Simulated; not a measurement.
## MoTe2: single-point calculation

The run: single-point calculation of MoTe2 (slab, 3 atoms in the cell). Method and program: DFT PBE+D3(BJ), scalar-relativistic, plane waves, PAW, PAW set soft_1, no spin polarisation.

Figures and captions count atoms from 1; the log counts them from 0 in places.

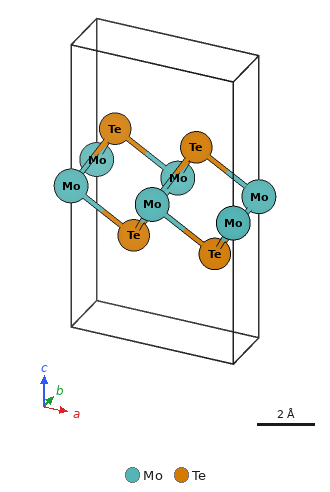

Figure 1. The input geometry (ball-and-stick view of the 2 × 1 repeat of the cell, with the vacuum cut short, seen slightly off an axis). An atom can appear more than once, as a periodic image. Near neighbours in the periodic cell (some may lie outside the picture): Mo has 6 Te at 2.84 Å; Te has 3 Mo at 2.84 Å.

### Results in brief

- outcome: converged
- electrons treated: 46
- free energy: −18916.8784 eV
- work function, top face: 4.72 eV
- work function, bottom face: 4.72 eV
- Fermi energy: −4.717 eV
- gap on the k-point mesh: 0.10 eV
- work function (upper face): 4.72 eV
- largest force (length of the vector): 0.528 eV/Å
- hardware: 2 threads of Arm Neoverse N1, 98 GiB of memory available, shared host
- wall time: 7.2 s (CPU time 14 s)
- peak memory: 0.61 GiB

### Input
```yaml
crystal:
  lattice:
    - [3.97044384, 0.0, 0.0]
    - [-1.98522192, 3.4385052297, 0.0]
    - [0.0, 0.0, 32.0]
  atoms:
    - { symbol: Mo, position: [0.0, 0.0, 0.5] }
    - { symbol: Te, position: [0.3333333333, 0.6666666667, 0.5526183728] }
    - { symbol: Te, position: [0.6666666667, 0.3333333333, 0.4473816272] }
  periodic: [true, true, false]
basis:
  ecutwfc: 420
kpoints:
  mp_grid: { grid: [6, 6, 1] }
hamiltonian:
  xc: pbe
  pseudopotentials: { kind: paw, paw: { folder: soft_1 } }
  dispersion: d3bj
scf:
  occupations: { method: gaussian, width: 0.1 }
output:
  forces: true
  stress: true
  eigenvalues: true
```

Launch command:
```bash
dft run input.yaml --threads 2 --pin off --max-ram 6144MiB --backend cpu --events-out ev --progress --plain --runs-dir out
```

### The program's output
```
Engine: dft, aarch64-unknown-linux-gnu
Pseudopotentials: kind: paw
Pseudopotential: Mo, paw, valence charge 14, recommended cutoff 420 eV (normal), [file]
Pseudopotential: Te, paw, valence charge 16, recommended cutoff 420 eV (normal), [file]
Functional definition: PBE
  parameter kappa = 0.804
  parameter beta = 0.06672455060314922
  exchange = pbe_x(kappa = kappa, mu = beta*pi^2/3)
  correlation = pbe_c(beta = beta)
Crystal: 3 atoms, lattice volume = 436.877 Å³
Basis set: ecut = 420 eV, 8615 PW (Γ), exchange–correlation on 54×54×432 points (8 copies of the dense FFT grid, shifted against one another)
Bands: 28, of which v1, the nominal top of the filled ones, is band 23 counted from 1 (22 counted from 0)
Symmetry: 12 space group operations
Space group: P-3m1 (ITA 164), of the structure as read, at distance tolerance 7.6e-5 Å
k-points: 7 of 36
Non-local potential: Mo, projectors of the file, l = 0: 3, l = 1: 2, l = 2: 2, l = 3: 1
Non-local potential: Te, projectors of the file, l = 0: 2, l = 1: 2, l = 2: 2, l = 3: 1
PAW form: soft (Blöchl's): semilocal exchange-correlation on the pseudo side does not see the compensation charge
PAW one-centre angular grid: Mo, 590 points (default); XC on 64 Gauss nodes
PAW one-centre angular grid: Te, 590 points (default); XC on 64 Gauss nodes
Initial density: superposition of atomic densities (neutral atoms: chi_scale 0, normalization atom)
Initial wavefunctions: pseudopotential atomic-orbital guess
Functional: x = pbe(κ = 0.804, μ = 0.2195149727645171), c = pbe(β = 0.06672455060314922)
SCF iter   1: F=—  HF=-18917.844079 eV  |F-HF|=—  |Δ(HF+E_count)|=         —  Δρ=2.69e-2  dr2=5.84e0  ethr=3.10e-3  ⟨swp⟩=13.1  Hψ=1249  notcnv=0
preconditioner: auto → LDOS  [metal: Δε(μ)=0.090 eV  Ē_g=6.852 eV  σ=0.100 eV  W_gap=0.47  n_scr=48 (ndim 8)  ℏωp=7.5 eV  f_vac=0.761  D(μ)=0.94/eV (n_scr^D=6)  β→1.0]
SCF iter   2: F=—  HF=-18918.410974 eV  |F-HF|=—  |Δ(HF+E_count)|=   5.67e-1  Δρ=4.25e-2  dr2=1.82e1  ethr=3.10e-3  ⟨swp⟩=4.4  Hψ=554  notcnv=0  defer=3  recentre
SCF iter   3: F=—  HF=-18917.032601 eV  |F-HF|=—  |Δ(HF+E_count)|=    1.38e0  Δρ=1.21e-2  dr2=1.21e0  ethr=3.10e-3  ⟨swp⟩=4.0  Hψ=527  notcnv=0  defer=4
SCF iter   4: F=—  HF=-18916.884074 eV  |F-HF|=—  |Δ(HF+E_count)|=   1.49e-1  Δρ=2.46e-3  dr2=4.40e-2  ethr=2.63e-3  ⟨swp⟩=3.0  Hψ=356  notcnv=0  defer=2
SCF iter   5: F=—  HF=-18916.878144 eV  |F-HF|=—  |Δ(HF+E_count)|=   5.93e-3  Δρ=5.62e-4  dr2=3.34e-3  ethr=9.56e-5  ⟨swp⟩=3.1  Hψ=324  notcnv=0  defer=1
SCF iter   6: F=—  HF=-18916.878260 eV  |F-HF|=—  |Δ(HF+E_count)|=   1.15e-4  Δρ=2.07e-4  dr2=1.61e-4  ethr=7.26e-6  ⟨swp⟩=3.0  Hψ=300  notcnv=0  defer=1
SCF iter   7: F=—  HF=-18916.878270 eV  |F-HF|=—  |Δ(HF+E_count)|=   1.08e-5  Δρ=1.00e-4  dr2=2.74e-5  ethr=3.49e-7  ⟨swp⟩=4.1  Hψ=481  notcnv=0  defer=1
SCF iter   8: F=—  HF=-18916.878381 eV  |F-HF|=—  |Δ(HF+E_count)|=   1.10e-4  Δρ=3.62e-5  dr2=1.01e-5  ethr=5.95e-8  ⟨swp⟩=2.6  Hψ=323  notcnv=0  defer=1
SCF iter   9: F=—  HF=-18916.878381 eV  |F-HF|=—  |Δ(HF+E_count)|=   5.98e-7  Δρ=5.89e-6  dr2=1.04e-7  ethr=2.17e-10  ⟨swp⟩=13.6  Hψ=1318  notcnv=0
SCF iter  10: F=-18916.878382 eV  HF=-18916.878381 eV  |F-HF|=7.33e-8  |Δ(HF+E_count)|=   3.85e-7  Δρ=2.00e-6  dr2=2.19e-8  ethr=2.17e-10  ⟨swp⟩=7.6  Hψ=742  notcnv=0
SCF 1 converged in 10 iterations: F = -18916.878382 eV  dr2 = 2.19e-8
  greatest PAW one-centre occupation: 0.999 electrons in one spin orbital (limit 2), on the Mo atom at site 0 (counted from 0), in its partial waves of l = 0
```

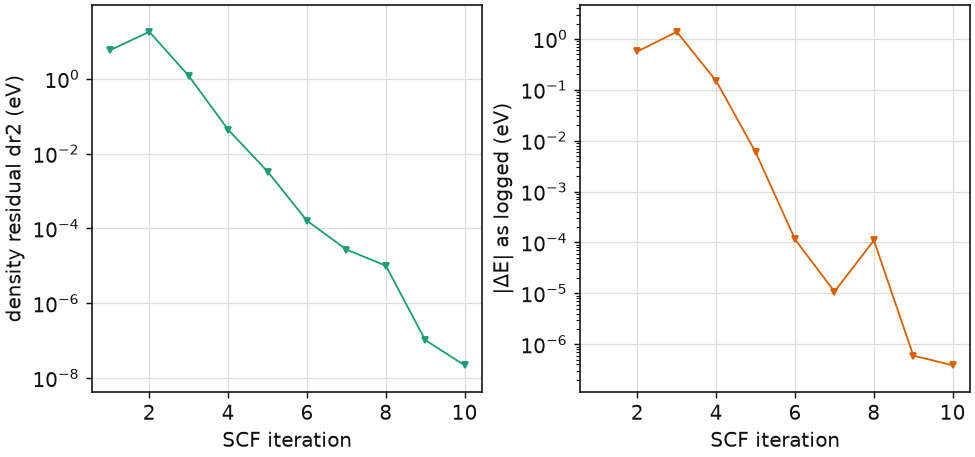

Figure 2. Convergence of the self-consistent field: density residual dr2 and size of the energy change against the SCF iteration. The residual comes down, with one marked jump up, by a factor of about 3, at step 2.

```
SCF converged after 10 iterations
Free energy (F): -18916.878382 eV
Harris-Foulkes:  -18916.878381 eV  (|F-HF|=7.33e-8)
Internal energy: -18916.869871 eV  (E = F + TS)
E sigma→0 (E₀):  -18916.874126 eV
Entropy (-TS):   -0.008511 eV (-2.837 meV/atom)
Fermi energy:    -4.717223 eV
--- Per-component energies (eV) ---
  E_band       = -1363.273899
  E_kinetic    = 757.685232
  E_local      = -92456.173827  (includes V_loc(G=0)·N_el)
  E_nonlocal   = 281.663695
  E_hartree    = 45711.398322
  E_xc         = -416.266221
  E_vxc        = -416.975069  (∫ρ·V_xc dr)
  E_paw        = -12554.854233  (= ΣΔE_a)
  E_vpaw       = -952.270142  (= ΣTr[D̂ρ^β])
  E_aug_tail   = 0.000224  (compensation charges beyond the density's cutoff)
  E_ewald      = 39760.779531
  E_disp       = -1.102594  (pairwise vdW)
  E_smearing   = -0.008511  (= −TS)
  E_closure    = 0.000000  (closes the sum)
  Σ components = -18916.878382   (vs F -18916.878382, Δ=0.00e0)
--- Forces (eV/Å), atoms counted from 1 ---
  atom   1  Mo    -0.00000000     0.00000000     0.00000000
  atom   2  Te     0.00000000    -0.00000000    -0.52814059
  atom   3  Te     0.00000000     0.00000000     0.52814059
  max |Σ_I F_I| component: 1.13e-27 eV/Å
--- 2D stress c σ (N/m, compression-positive) ---
       -7.883243      -0.000000       0.000000
        0.000000      -7.883243       0.000000
        0.000000       0.000000       0.000000
  P = ½ c Tr σ = -7.8832 N/m
--- Band table (eV; the first three rows and the last of 7) ---
  k-point 0: bands = ["-66.0518", "-41.4734", "-41.4734", "-41.4633", "-41.4633", "-41.4124", "-41.4124", "-41.4080", "-41.4080", "-41.3819", "-41.3817", "-40.1490", "-40.1490", "-39.9511", "-16.6282", "-15.7227", "-9.0016", "-7.4937", "-7.4937", "-5.9916", "-5.3786", "-5.3786", "-4.7904", "-4.4360", "-4.4360", "-1.7641", "-1.7641", "-0.8149"]
  k-point 1: bands = ["-66.0515", "-41.4713", "-41.4707", "-41.4651", "-41.4621", "-41.4143", "-41.4133", "-41.4085", "-41.4073", "-41.3812", "-41.3810", "-40.1605", "-40.1507", "-39.9458", "-16.3840", "-15.6305", "-8.7031", "-7.9972", "-7.3958", "-6.5712", "-5.8574", "-5.6219", "-5.1925", "-4.1284", "-4.1201", "-2.7978", "-2.0318", "-0.2747"]
  k-point 2: bands = ["-66.0508", "-41.4692", "-41.4670", "-41.4654", "-41.4599", "-41.4177", "-41.4156", "-41.4086", "-41.4067", "-41.3801", "-41.3795", "-40.1836", "-40.1541", "-39.9350", "-15.8047", "-15.4320", "-8.7940", "-8.3069", "-7.7651", "-7.3610", "-6.1799", "-6.0738", "-5.4710", "-4.3482", "-4.0806", "-2.4429", "-2.0422", "-0.2835"]
  k-point 6: bands = ["-66.0503", "-41.4701", "-41.4622", "-41.4622", "-41.4604", "-41.4160", "-41.4160", "-41.4127", "-41.4084", "-41.3788", "-41.3788", "-40.1786", "-40.1786", "-39.9272", "-15.2691", "-15.2691", "-8.6596", "-8.4762", "-8.4762", "-7.1945", "-7.1552", "-7.1552", "-4.7700", "-4.3115", "-4.3115", "-2.5936", "-2.5936", "0.2829"]
```

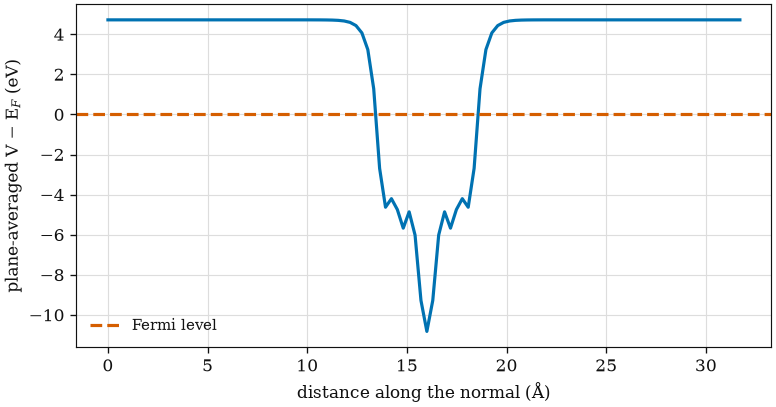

Figure 3. Plane average of the electrostatic potential energy of an electron across the cell, from the Fermi level. The vacuum level lies 4.72 eV above the Fermi level.

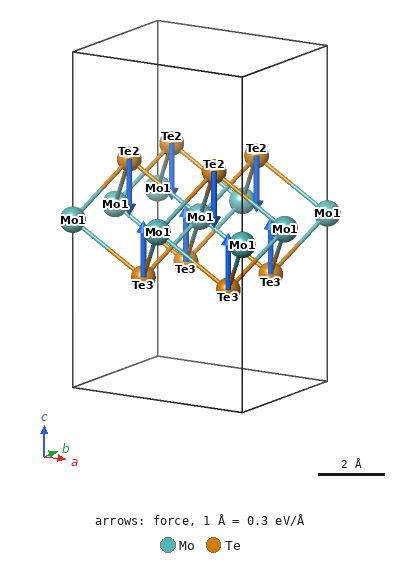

Figure 4. Forces on the atoms as blue arrows (ball-and-stick view of the 2 × 2 repeat of the cell, with the vacuum cut short, seen slightly off an axis; atoms are numbered from 1 in the order of the input). The largest act on Te2, Te3 (0.53 eV/Å). The geometry is not a stationary point of this energy.
